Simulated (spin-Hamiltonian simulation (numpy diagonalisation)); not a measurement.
# χT and magnetisation of Cr³⁺

Computed from a spin Hamiltonian for Cr³⁺ in a powder, as isolated centres without exchange between them. Spin S = 3/2; g = 1.9673, 1.9685 and 1.9649 along x, y and z; D = 13300 MHz. χ is taken as moment over field at 0.5 T.

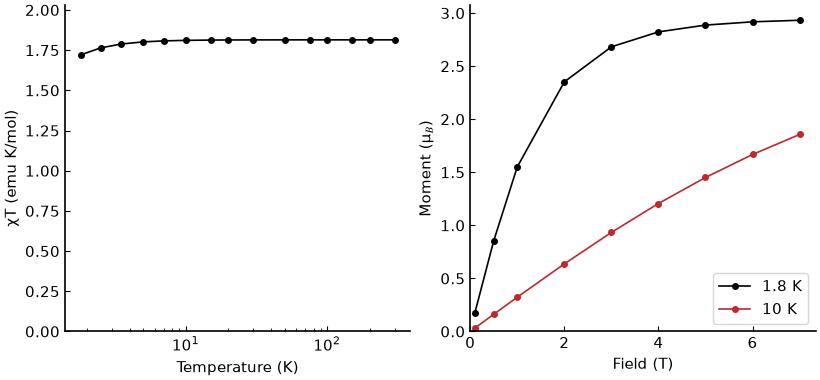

At 300 K χT is 1.814 emu K/mol, an effective moment of 3.81 μ_B. Free spins with S = 3/2 and these g values give the same: N_A μ_B² g² S(S + 1)/3k_B = 1.814. On cooling to 1.8 K it falls by 5.2 %. Saturation in the field of 0.5 T would account for 3.6 %; the rest comes from the zero-field splitting, which leaves mainly its lowest levels filled. At 1.8 K and 7 T the moment is 2.93 μ_B, close to the saturation value g S = 2.95 μ_B.
